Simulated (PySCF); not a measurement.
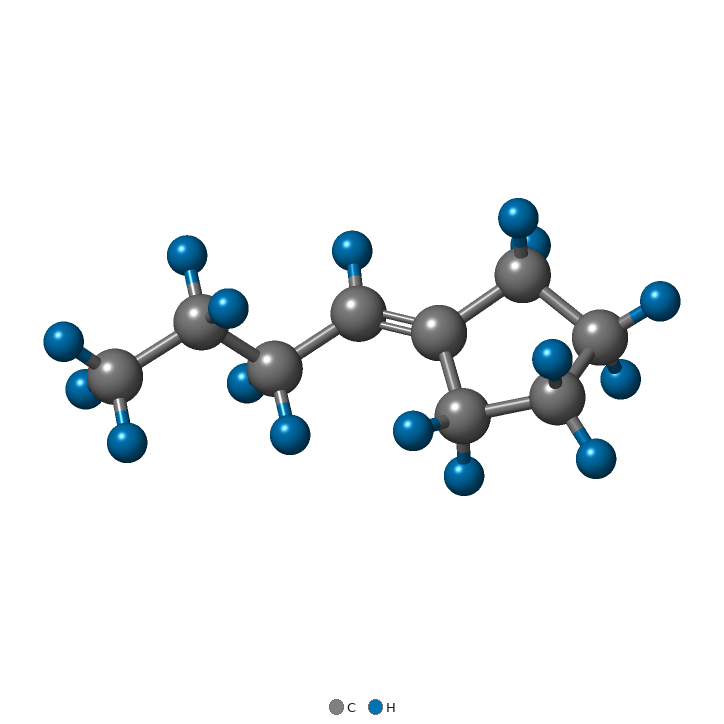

(Drawn from a calculation with PySCF.)

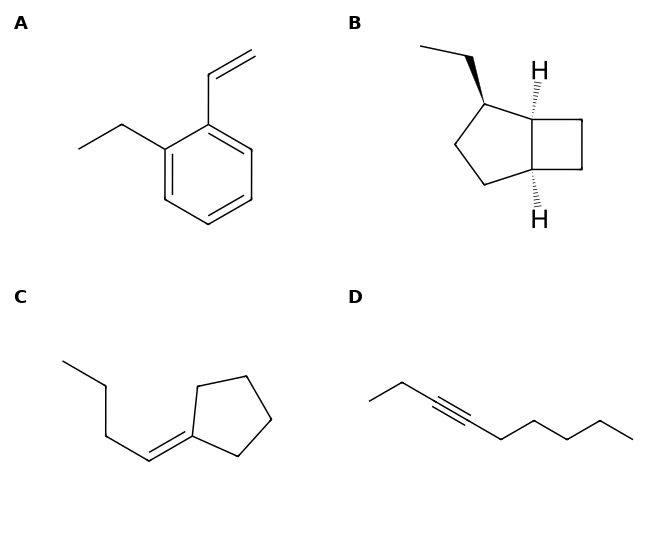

**The first picture shows one of the molecules drawn in the second. Which?**

C, `CCCC=C1CCCC1`.

Time and hardware: 4 timed runs behind this (inputs of 22 to 25 atoms) took 1.9 to 7.5 min of wall time each, on one thread (processor not recorded).
